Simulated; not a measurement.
**From contact to tunnelling in a linear Zr chain**

How fast does the current decay across a gap in a linear Zr chain?

Main program and level: unnamed code; DFT revPBE, plane waves, PAW; relaxation of a chain's period, in the first sound run; inputs show where later runs differ.

**1. The structure**

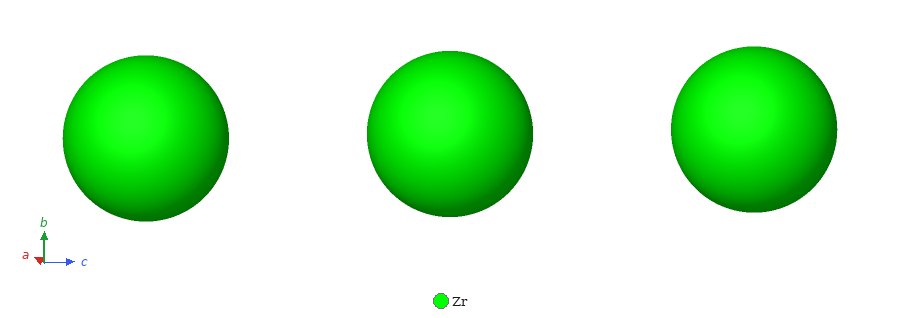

The cell as given, from the side, with the c axis across the page (zirconium green). 1×1×2 cells are drawn. Some periodic images of atoms are drawn too.

The cell holds 1 atom: 1 Zr. Its edges and angles: a = 7.500 Å, b = 7.500 Å, c = 3.255 Å, α = 90.0°, β = 90.0°, γ = 90.0°. Vacuum lies along a and b. The structure's axis is c.

**2. Relaxation of atoms and period**

Band widths follow the bond lengths, so the chain is relaxed first. The atoms and the third cell vector are free; the box across stays fixed as vacuum. Moments are seeded so that a magnetic state can form if it lies lower. A Fermi-Dirac smearing is set since the result may be a metal. The pressure printed is a third of the stress's trace over the whole box, vacuum included; only the stress along the axis is relaxed.

The input, input.yaml:

```yaml
crystal:
  lattice:
    - [7.5, 0.0, 0.0]
    - [0.0, 7.5, 0.0]
    - [0.0, 0.0, 3.255]
  atoms:
    - { symbol: Zr, position: [0.5, 0.5, 0.0], spin: 1.0 }
magnetization:
  spin_polarized: true
kpoints:
  mp_grid: { grid: [1, 1, 25] }
scf:
  occupations: { method: fermi_dirac, width: 0.05 }
hamiltonian:
  xc: revpbe
relax:
  cell: { fix: [a, b, alpha, beta, gamma] }
  max_steps: 60
```

The run is started by

```
$ dft run input.yaml --threads 4 --pin off --max-ram 8192MiB --backend cpu --events-out ev --progress --plain --runs-dir out
```

Numbers of over 12 decimals in the logs are rounded to 6 here.

Output:

```text
Engine: dft, x86_64-unknown-linux-gnu
Pseudopotentials: kind: paw
Pseudopotential: Zr, paw, valence charge 12, recommended cutoff 420 eV (normal), Zr.paw
Functional definition: revPBE
  parameter kappa = 1.245
  parameter beta = 0.066725
  exchange = pbe_x(kappa = kappa, mu = beta*pi^2/3)
  correlation = pbe_c(beta = beta)
Crystal: 1 atoms, lattice volume = 183.094 Å³
Basis set: ecut = 420 eV, 3587 PW (Γ), exchange–correlation on 108×108×48 points (8 copies of the dense FFT grid, shifted against one another)
Bands: 11, of which v1, the nominal top of the filled ones, is band 6 counted from 1 (5 counted from 0)
Symmetry: 16 space group operations
Space group: P4/mmm (ITA 123), of the structure as read, at distance tolerance 5.7e-5 Å
Magnetic group: BNS 123.339 (UNI 999), of the structure as read, at distance tolerance 5.7e-5 Å
k-points: 13 of 25
Non-local potential: Zr, projectors of the file, l = 0: 3, l = 1: 2, l = 2: 2, l = 3: 2
PAW form: soft (Blöchl's): semilocal exchange-correlation on the pseudo side does not see the compensation charge
PAW frozen core: Zr, regenerated for the run's functional, and the local potential with it (the file was generated under x = pbe(κ = 0.804, μ = 0.219515), c = pbe(β = 0.066725))
PAW one-centre angular grid: Zr, 590 points (default); XC on 64 Gauss nodes
Initial density: superposition of atomic densities (neutral atoms: chi_scale 0, normalization atom)
Starting moments: Σ|m| = 1 μB on 1 of 1 site
Initial wavefunctions: pseudopotential atomic-orbital guess
Functional: x = revpbe(κ = 1.245, μ = 0.219515), c = pbe(β = 0.066725)
SCF iter   1: F=—  HF=-4184.381169 eV  |F-HF|=—  |Δ(HF+E_count)|=         —  Δρ=9.25e-3 (↑9.25e-3 ↓8.97e-3)  dr2=1.23e0  dr2_m=3.76e-3  M=1.175 μB ∫|m|=1.175 μB  β_m=0.30  ethr=3.10e-3  ⟨swp⟩=4.6  Hψ=1551  notcnv=0
Mixer restart at iter 1: flushing history
preconditioner: auto → LDOS  [metal: Δε(μ)=0.009 eV  Ē_g=2.235 eV  σ=0.050 eV  W_gap=0.05  n_scr=12 (ndim 8)  ℏωp=5.5 eV  f_vac=0.510  D(μ)=6.14/eV (n_scr^D=42)]
spin=Collinear: LDOS preconditioning applied to the charge; magnetization (m = ρ↑ − ρ↓) channel mixes plain (no charge-response kernel on spin).
SCF iter   2: F=—  HF=-4184.351977 eV  |F-HF|=—  |Δ(HF+E_count)|=   2.92e-2  Δρ=6.23e-3 (↑6.23e-3 ↓6.13e-3)  dr2=5.96e-1  dr2_m=3.01e-3  M=1.232 μB ∫|m|=1.232 μB  β_m=0.58  ethr=3.10e-3  ⟨swp⟩=2.0  Hψ=595  notcnv=0
SCF iter   3: F=—  HF=-4184.290388 eV  |F-HF|=—  |Δ(HF+E_count)|=   6.16e-2  Δρ=3.31e-3 (↑3.31e-3 ↓2.94e-3)  dr2=4.41e-2  dr2_m=5.30e-3  M=1.489 μB ∫|m|=1.489 μB  β_m=0.79  ethr=3.10e-3  ⟨swp⟩=2.0  Hψ=487  notcnv=0
SCF iter   4: F=—  HF=-4184.584385 eV  |F-HF|=—  |Δ(HF+E_count)|=         —  Δρ=1.02e-2 (↑9.66e-3 ↓1.02e-2)  dr2=7.69e-2  dr2_m=1.41e-1  M=2.738 μB ∫|m|=2.738 μB  β_m=1.00  ethr=3.67e-4  ⟨swp⟩=3.2  Hψ=600  notcnv=0
Mixer restart at iter 4: flushing history
SCF iter   5: F=—  HF=-4184.551056 eV  |F-HF|=—  |Δ(HF+E_count)|=   3.33e-2  Δρ=1.64e-3 (↑1.64e-3 ↓1.36e-3)  dr2=1.41e-2  dr2_m=2.03e-3  M=2.879 μB ∫|m|=2.879 μB  β_m=0.79  ethr=4.17e-4  ⟨swp⟩=2.5  Hψ=619  notcnv=0
SCF iter   6: F=—  HF=-4184.564771 eV  |F-HF|=—  |Δ(HF+E_count)|=   1.37e-2  Δρ=8.00e-4 (↑8.00e-4 ↓5.83e-4)  dr2=2.56e-3  dr2_m=4.42e-4  M=2.931 μB ∫|m|=2.931 μB  β_m=0.90  ethr=1.17e-4  ⟨swp⟩=2.7  Hψ=599  notcnv=0  defer=1
SCF iter   7: F=—  HF=-4184.570393 eV  |F-HF|=—  |Δ(HF+E_count)|=   5.62e-3  Δρ=4.62e-4 (↑4.62e-4 ↓2.28e-4)  dr2=5.39e-4  dr2_m=1.10e-4  M=2.952 μB ∫|m|=2.952 μB  β_m=0.95  ethr=2.14e-5  ⟨swp⟩=2.6  Hψ=540  notcnv=0  defer=2
SCF iter   8: F=—  HF=-4184.571461 eV  |F-HF|=—  |Δ(HF+E_count)|=   1.07e-3  Δρ=3.76e-4 (↑3.76e-4 ↓7.00e-5)  dr2=1.13e-4  dr2_m=6.85e-5  M=2.957 μB ∫|m|=2.957 μB  β_m=0.97  ethr=4.49e-6  ⟨swp⟩=2.0  Hψ=512  notcnv=0  defer=2
SCF iter   9: F=—  HF=-4184.571969 eV  |F-HF|=—  |Δ(HF+E_count)|=   5.08e-4  Δρ=2.85e-4 (↑2.85e-4 ↓7.02e-5)  dr2=1.15e-4  dr2_m=3.96e-5  M=2.956 μB ∫|m|=2.956 μB  β_m=0.99  ethr=9.44e-7  ⟨swp⟩=2.2  Hψ=585  notcnv=0  defer=2
SCF iter  10: F=—  HF=-4184.572216 eV  |F-HF|=—  |Δ(HF+E_count)|=   2.47e-4  Δρ=1.59e-4 (↑1.59e-4 ↓3.57e-5)  dr2=2.65e-5  dr2_m=1.11e-5  M=2.956 μB ∫|m|=2.956 μB  β_m=0.68  ethr=9.44e-7  ⟨swp⟩=2.0  Hψ=462  notcnv=0  defer=2
SCF iter  11: F=—  HF=-4184.572359 eV  |F-HF|=—  |Δ(HF+E_count)|=   1.43e-4  Δρ=4.99e-5 (↑4.99e-5 ↓1.65e-5)  dr2=1.16e-5  dr2_m=1.11e-6  M=2.957 μB ∫|m|=2.957 μB  β_m=0.85  ethr=2.21e-7  ⟨swp⟩=2.6  Hψ=499  notcnv=0  defer=2
SCF iter  12: F=—  HF=-4184.572365 eV  |F-HF|=—  |Δ(HF+E_count)|=   5.67e-6  Δρ=1.56e-5 (↑1.56e-5 ↓7.27e-6)  dr2=3.37e-7  dr2_m=1.36e-7  M=2.957 μB ∫|m|=2.957 μB  β_m=0.93  ethr=9.71e-8  ⟨swp⟩=2.1  Hψ=371  notcnv=0  defer=2
SCF iter  13: F=—  HF=-4184.572366 eV  |F-HF|=—  |Δ(HF+E_count)|=   1.12e-6  Δρ=1.24e-5 (↑1.24e-5 ↓1.53e-6)  dr2=1.46e-7  dr2_m=6.57e-8  M=2.957 μB ∫|m|=2.957 μB  β_m=0.95  ethr=2.81e-9  ⟨swp⟩=2.8  Hψ=535  notcnv=0  defer=2
SCF iter  14: F=—  HF=-4184.572367 eV  |F-HF|=—  |Δ(HF+E_count)|=   6.20e-7  Δρ=1.77e-6 (↑1.77e-6 ↓3.81e-7)  dr2=5.87e-9  dr2_m=1.30e-9  M=2.957 μB ∫|m|=2.957 μB  β_m=0.98  ethr=1.22e-9  ⟨swp⟩=2.4  Hψ=475  notcnv=0  defer=2
SCF iter  15: F=-4184.572367 eV  HF=-4184.572367 eV  |F-HF|=2.42e-10  |Δ(HF+E_count)|=   9.61e-9  Δρ=6.86e-7 (↑6.86e-7 ↓9.21e-8)  dr2=5.17e-10  dr2_m=1.93e-10  M=2.957 μB ∫|m|=2.957 μB  ethr=4.89e-11  ⟨swp⟩=1.7  Hψ=929  notcnv=0
SCF 1 converged in 15 iterations: F = -4184.572367 eV  dr2 = 5.17e-10
  greatest PAW one-centre occupation: 0.997 electrons in one spin orbital (limit 2), on the Zr atom at site 0 (counted from 0), in its partial waves of l = 0
relax step   1: F+E_penalty+E_count = -4184.57236669 eV  Δ(F+E_penalty+E_count) = +0.000e0 eV  max|allowed force component| = 0.000e0 eV/Å  Δτ_max = 0.0000 Å  P = -1.102 GPa  Ω = 183.094 Å³  fix = [a, b, alpha, beta, gamma]  reactions: a -0.294, b -0.294 GPa  (15 SCF iters, dr2 threshold 1.00e-7 eV, accepted)
Crystal: 1 atoms, lattice volume = 174.976 Å³
Basis set: ecut = 420 eV, 3435 PW (Γ), exchange–correlation on 108×108×48 points (8 copies of the dense FFT grid, shifted against one another)
Initial density: handed on by an earlier stage of this run
Starting moments: Σ|m| = 1 μB on 1 of 1 site; this step starts from the density that it was given
Initial wavefunctions: those handed on with the density
iter 1 solved again at ethr=9.99e-5 eV; its pass at ethr=3.10e-3 eV (dr2=1.20e-2 eV) is discarded
[...]
SCF iter  63: F=—  HF=-4184.842973 eV  |F-HF|=—  |Δ(HF+E_count)|=   7.79e-7  Δρ=2.64e-6 (↑2.06e-6 ↓2.64e-6)  dr2=3.89e-8  dr2_m=3.85e-9  M=0.808 μB ∫|m|=0.808 μB  ethr=8.33e-10  ⟨swp⟩=3.1  Hψ=1087  notcnv=0
SCF iter  64: F=-4184.842973 eV  HF=-4184.842973 eV  |F-HF|=3.28e-9  |Δ(HF+E_count)|=   2.42e-8  Δρ=8.46e-7 (↑8.46e-7 ↓7.72e-7)  dr2=4.45e-9  dr2_m=1.62e-10  M=0.808 μB ∫|m|=0.808 μB  ethr=3.25e-10  ⟨swp⟩=2.1  Hψ=923  notcnv=0
SCF iter  65: F=-4184.842973 eV  HF=-4184.842973 eV  |F-HF|=3.28e-9  |Δ(HF+E_count)|=  1.82e-12  Δρ=8.47e-7 (↑8.47e-7 ↓7.73e-7)  dr2=4.45e-9  dr2_m=1.62e-10  M=0.808 μB ∫|m|=0.808 μB  ethr=3.71e-11  ⟨swp⟩=1.8  Hψ=913  notcnv=0
SCF 3 converged in 65 iterations: F = -4184.842973 eV  dr2 = 4.45e-9
  greatest PAW one-centre occupation: 0.996 electrons in one spin orbital (limit 2), on the Zr atom at site 0 (counted from 0), in its partial waves of l = 0
relax step   3: F+E_penalty+E_count = -4184.84297292 eV  Δ(F+E_penalty+E_count) = -1.469e-1 eV  max|allowed force component| = 0.000e0 eV/Å  Δτ_max = 0.0000 Å  P = -1.641 GPa  Ω = 166.050 Å³  energy of the carried Pulay correction = +2.386e-4 eV  fix = [a, b, alpha, beta, gamma]  reactions: a -0.405, b -0.405 GPa  (65 SCF iters, dr2 threshold 1.00e-7 eV, accepted)
[...]
relax step   4: F+E_penalty+E_count = -4185.05358902 eV  Δ(F+E_penalty+E_count) = -2.106e-1 eV  max|allowed force component| = 0.000e0 eV/Å  Δτ_max = 0.0000 Å  P = -1.387 GPa  Ω = 157.124 Å³  energy of the carried Pulay correction = +3.724e-4 eV  fix = [a, b, alpha, beta, gamma]  reactions: a -0.432, b -0.432 GPa  (10 SCF iters, dr2 threshold 1.00e-7 eV, accepted)
[...]
relax step   5: F+E_penalty+E_count = -4185.19011012 eV  Δ(F+E_penalty+E_count) = -1.365e-1 eV  max|allowed force component| = 0.000e0 eV/Å  Δτ_max = 0.0000 Å  P = -0.748 GPa  Ω = 148.199 Å³  energy of the carried Pulay correction = +5.130e-4 eV  fix = [a, b, alpha, beta, gamma]  reactions: a -0.451, b -0.451 GPa  (9 SCF iters, dr2 threshold 1.00e-7 eV, accepted)
[...]
relax step   6: F+E_penalty+E_count = -4185.20320009 eV  Δ(F+E_penalty+E_count) = -1.309e-2 eV  max|allowed force component| = 0.000e0 eV/Å  Δτ_max = 0.0000 Å  P = -0.059 GPa  Ω = 142.087 Å³  energy of the carried Pulay correction = +6.135e-4 eV  fix = [a, b, alpha, beta, gamma]  reactions: a -0.455, b -0.455 GPa  (10 SCF iters, dr2 threshold 1.00e-7 eV, accepted)
[...]
relax step   7: F+E_penalty+E_count = -4185.20769466 eV  Δ(F+E_penalty+E_count) = -4.495e-3 eV  max|allowed force component| = 0.000e0 eV/Å  Δτ_max = 0.0000 Å  P = -0.298 GPa  Ω = 144.043 Å³  energy of the carried Pulay correction = +5.809e-4 eV  fix = [a, b, alpha, beta, gamma]  reactions: a -0.457, b -0.457 GPa  (9 SCF iters, dr2 threshold 1.00e-7 eV, accepted)
Basis set: ecut = 420 eV, 2817 PW (Γ), exchange–correlation on 108×108×36 points (8 copies of the dense FFT grid, shifted against one another)
Initial wavefunctions: pseudopotential atomic-orbital guess (no wavefunctions were taken with the density)
iter 1 solved again at ethr=9.69e-8 eV; its pass at ethr=3.10e-3 eV (dr2=1.16e-5 eV) is discarded
SCF iter   1: F=—  HF=-4185.207430 eV  |F-HF|=—  |Δ(HF+E_count)|=         —  Δρ=2.82e-5 (↑2.82e-5 ↓2.44e-5)  dr2=3.44e-7  dr2_m=2.23e-8  M=0.515 μB ∫|m|=0.515 μB  β_m=0.65  ethr=9.69e-8  ⟨swp⟩=3.7  Hψ=2555  notcnv=0
preconditioner: auto → LDOS  [metal: Δε(μ)=0.024 eV  Ē_g=3.227 eV  σ=0.050 eV  W_gap=0.12  n_scr=8 (ndim 8)  ℏωp=6.2 eV  f_vac=0.536  D(μ)=2.34/eV (n_scr^D=12)]
spin=Collinear: LDOS preconditioning applied to the charge; magnetization (m = ρ↑ − ρ↓) channel mixes plain (no charge-response kernel on spin).
SCF iter   2: F=—  HF=-4185.207431 eV  |F-HF|=—  |Δ(HF+E_count)|=   1.13e-6  Δρ=9.87e-6 (↑9.87e-6 ↓8.47e-6)  dr2=4.08e-8  dr2_m=3.35e-9  M=0.515 μB ∫|m|=0.515 μB  β_m=0.64  ethr=2.87e-9  ⟨swp⟩=2.5  Hψ=450  notcnv=0
SCF iter   3: F=—  HF=-4185.207431 eV  |F-HF|=—  |Δ(HF+E_count)|=   1.75e-7  Δρ=7.22e-7 (↑7.22e-7 ↓7.17e-7)  dr2=9.82e-10  dr2_m=1.07e-10  M=0.515 μB ∫|m|=0.515 μB  β_m=0.72  ethr=3.40e-10  ⟨swp⟩=2.2  Hψ=418  notcnv=0
SCF iter   4: F=—  HF=-4185.207431 eV  |F-HF|=—  |Δ(HF+E_count)|=   1.05e-9  Δρ=1.81e-7 (↑1.81e-7 ↓1.60e-7)  dr2=6.96e-11  dr2_m=2.11e-11  M=0.515 μB ∫|m|=0.515 μB  β_m=0.86  ethr=8.19e-12  ⟨swp⟩=2.5  Hψ=451  notcnv=0
SCF iter   5: F=—  HF=-4185.207431 eV  |F-HF|=—  |Δ(HF+E_count)|=  2.03e-10  Δρ=9.99e-8 (↑9.99e-8 ↓3.59e-8)  dr2=1.13e-11  dr2_m=4.24e-12  M=0.515 μB ∫|m|=0.515 μB  β_m=0.93  ethr=1.00e-12  ⟨swp⟩=2.5  Hψ=434  notcnv=0
SCF iter   6: F=-4185.207431 eV  HF=-4185.207431 eV  |F-HF|=0.00e0  |Δ(HF+E_count)|=  5.28e-11  Δρ=5.74e-8 (↑5.74e-8 ↓1.56e-8)  dr2=7.37e-12  dr2_m=1.07e-12  M=0.515 μB ∫|m|=0.515 μB  ethr=1.00e-12  ⟨swp⟩=4.0  Hψ=1224  notcnv=0
SCF 8 converged in 6 iterations: F = -4185.207431 eV  dr2 = 7.37e-12
relax step   8: F+E_penalty+E_count = -4185.20743107 eV  Δ(F+E_penalty+E_count) = +2.636e-4 eV  max|allowed force component| = 0.000e0 eV/Å  Δτ_max = 0.0000 Å  P = -0.299 GPa  Ω = 144.043 Å³  fix = [a, b, alpha, beta, gamma]  reactions: a -0.458, b -0.458 GPa  stress off target by 1.91e-2 GPa on what of the cell is left free  SCF on the basis re-selected at this cell (its energy is not comparable with the rows above)  (6 SCF iters)
basis re-selected at this cell: Δ(F+E_penalty+E_count) = +2.636e-4 eV, ΔP = -0.001 GPa vs the last step (what re-selecting the basis moved, of the pressure what is left beyond the Pulay correction that the steps carried, after the strain that the cell walked since its last selection, with what the two solves' SCF thresholds leave and, on support functions, any second-order correction that the steps lacked; it is no measure of the basis error at this ecutwfc). The dense FFT grid was sized anew with the basis: this SCF ran on 54×54×18 points, the steps before it on 54×54×24, so part of this shift can come from that change (see relax.cell in the input reference). [rest of the remark cut]
SCF converged after 6 iterations
Magnetization: 0.5147 μB (6.2574 up, 5.7426 down)
Absolute magnetization: 0.5149 μB (∫|ρ↑−ρ↓|, with the PAW one-centre terms)
Spin contamination: 0.0017 ħ² per cell (⟨S²⟩ above its minimum at these occupations)
Per-site moments (μB) at R_I (Å): [(0.221631, 1.056312)]
Free energy (F): -4185.207431 eV
Harris-Foulkes:  -4185.207431 eV  (|F-HF|=0.00e0)
Internal energy: -4185.187603 eV  (E = F + TS)
E sigma→0 (E₀):  -4185.197517 eV
Entropy (-TS):   -0.019828 eV (-19.828 meV/atom)
Fermi energy:    -0.514425 eV
--- Per-component energies (eV) ---
  E_band       = -271.899315
  E_kinetic    = 331.891170
  E_local      = -1974.494555  (includes V_loc(G=0)·N_el)
  E_nonlocal   = 83.350044
  E_hartree    = 777.624236
  E_xc         = -158.842893
  E_vxc        = -186.721786  (∫ρ·V_xc dr)
  E_paw        = -2959.741009  (= ΣΔE_a)
  E_vpaw       = -81.172576  (= ΣTr[D̂ρ^β])
  E_aug_tail   = 0.000027  (compensation charges beyond the density's cutoff)
  E_ewald      = -284.918740
  E_core_change = -0.055881  (= ΣΔE_core)
  E_smearing   = -0.019828  (= −TS)
  E_closure    = -0.000000  (closes the sum)
  Σ components = -4185.207431   (vs F -4185.207431, Δ=0.00e0)
--- Forces (eV/Å), atoms counted from 1 ---
  atom   1  Zr     0.00000000    -0.00000000     0.00000000
  max |Σ_I F_I| component: 6.31e-30 eV/Å
--- Stress (GPa, compression-positive) ---
       -0.457683       0.000000       0.000000
        0.000000      -0.457683       0.000000
        0.000000       0.000000       0.019103
  P = ⅓ Tr σ = -0.2988 GPa (-2.988 kbar)
--- Relaxed structure (7 steps of the walk, 7 accepted, 1 SCFs on fresh bases) ---
  F+E_penalty+E_count = -4185.20743107 eV   max|allowed force component| = 0.000e0 eV/Å   (the final SCF, on the basis selected at the relaxed cell)
  cell:  # Å, volume = 144.0426 Å³
    - [7.5, 0.0, 0.0]
    - [0.0, 7.5, 0.0]
    - [0.0, 0.0, 2.560757]
  atoms:
    - { symbol: Zr, position: [0.5, 0.5, 0.0] }
```

Wall time 25 s (4 threads of Intel Xeon Platinum 8259CL at 2.50GHz (Skylake/Cascade Lake), shared host); peak memory 0.54 GiB; 76 s of CPU time.

Step by step:

```
step  energy less that of the first step (eV)  largest force component (eV/Å)  pressure (GPa)  volume (Å³)
   1                                   0.0000                          0.0000           -1.10       183.09
   2                                  -0.1237                          0.0000           -0.89       174.98
   3                                  -0.2706                          0.0000           -1.64       166.05
   4                                  -0.4812                          0.0000           -1.39       157.12
   5                                  -0.6177                          0.0000           -0.75       148.20
   6                                  -0.6308                          0.0000           -0.06       142.09
   7                                  -0.6353                          0.0000           -0.30       144.04
  8*                                  -0.6351                          0.0000           -0.30       144.04
```

Relaxation steps marked * repeat the geometry before them on a plane-wave basis chosen anew for their cell, so energy and pressure can jump there.

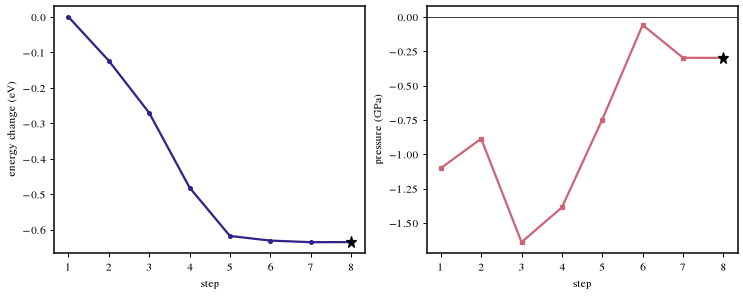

Energy and pressure along the relaxation. Stars mark steps on a basis chosen anew.

```
cell as run  before  after   change
      c (Å)   3.255  2.561  -21.3 %
```

The relaxed structure:

```xyz
1
Lattice="7.5000 0.0000 0.0000 0.0000 7.5000 0.0000 0.0000 0.0000 2.5608" Properties=species:S:1:pos:R:3
Zr    3.7500    3.7500    0.0000
```

Numbers from this step:

```yaml
energy_at_zero_smearing: -4185.1975 eV
total_moment: 0.5147 μB
absolute_moment: 0.5149 μB
cell_length_along_the_wire: 2.561 Å
```

Site moment by atom:

```
atom  site moment (μB)
 Zr1             0.222
```

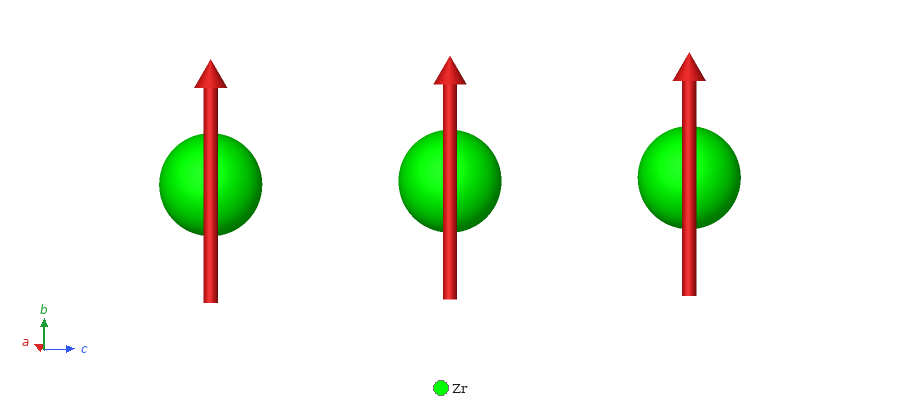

Site moment as arrows, the longest 0.222 μB. Up and down stand for the sign. Arrows give size and sign along the axis of quantisation, drawn up and down the page. 1×1×2 cells are drawn. Some periodic images of atoms are drawn too.

The cell's length comes to 2.561 Å with an absolute moment of 0.51 μB a cell. That is -21 % against the start, more than a small adjustment.

(Continued in part 2 of 5.)

[Logs are printed without paths, hosts, clocks, repeated set-up lines and the standing remarks that a program may print on its own settings, such as how far it seeks lower states.]

[Hosts, paths, dates, database ids (printed as entryN), source tags and the programs' standing remarks are cut or masked in the printed files.]
